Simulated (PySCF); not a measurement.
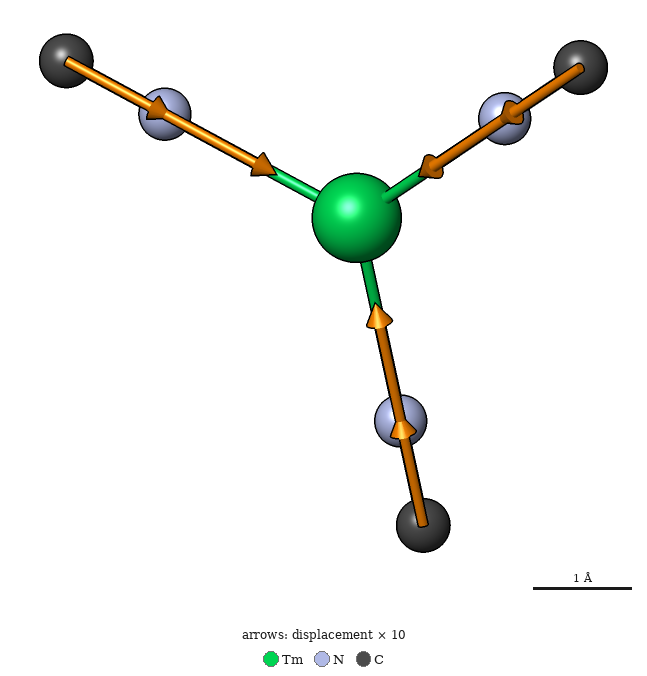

A relaxation of TmC3N3. The starting structure is drawn; orange arrows show the displacements, 10 times their true length. The two geometries are superimposed by the best rigid fit.

A ball-and-stick model, seen at a tilt.

Theory: RKS PBE0, Tm lcecp-1-SVP with ECP58, N def2-SVP, C def2-SVP; non-relativistic Hamiltonian with scalar-relativistic core potentials; density fitting in PySCF. (symmetry kept (D3h))

Describe the change and its energy.

The largest moves after the best rigid fit, 0.14 Å, are those of N atoms. By element the largest moves are N 0.14 Å, C 0.13 Å. Tm stays in place. Among the contacts that change: N–Tm 2.297 → 2.162 Å, C–N 1.180 → 1.187 Å. Over 4 geometry steps the energy falls by 38.7 kJ/mol. Largest force component: 2.5 eV/Å at the start, 0.0028 eV/Å at the end.

Time and hardware: the PySCF run behind this (7 atoms in its input) took 24 s on 2 threads of Arm Neoverse V2. The host was shared with other jobs.
